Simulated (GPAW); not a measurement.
# Mean inner potential of AgI from a slab

AgI, cubic, space group Fm3̄m (No. 225); a = 6.182 Å. An unrelaxed 12.4 Å thick slab with its faces normal to [001] was run with PBE in GPAW. The curves are averages over planes parallel to the faces: above, the electron density less that of free spherical atoms; below, what this does to the electrostatic potential. Grey lines mark the atomic planes; the vacuum lies on both sides.

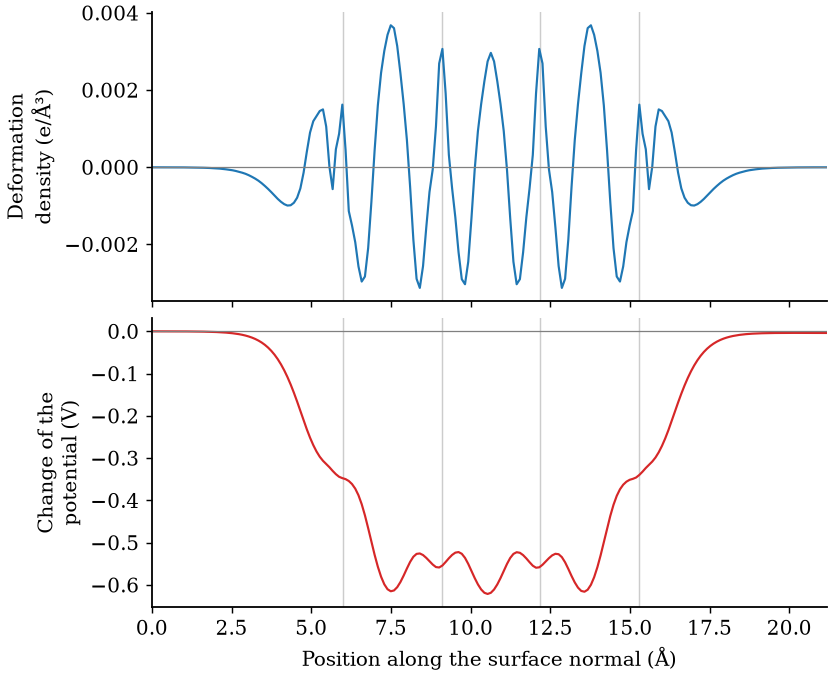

Averaged over the slab the potential changes by −0.47 V. Superposed free atoms alone have a mean inner potential of 15.74 V, so the slab comes to 15.27 V. The inner potential measures how far the electron clouds reach out, and bonding draws them in. The run says nothing on whether this crystal structure is the stable one.

Values given without a source come from calculations.

Run times and hardware (GPAW, PBE, AgI, cutoff 450 eV), all on 4 MPI ranks of Arm Neoverse V2, shared host:

| run | atoms | k-mesh | wall time |
| --- | --- | --- | --- |
| SCF and density | 2 | 5×5×5 | 4 s |
| slab of the crystal | – | 3×3×1 | 58 s |
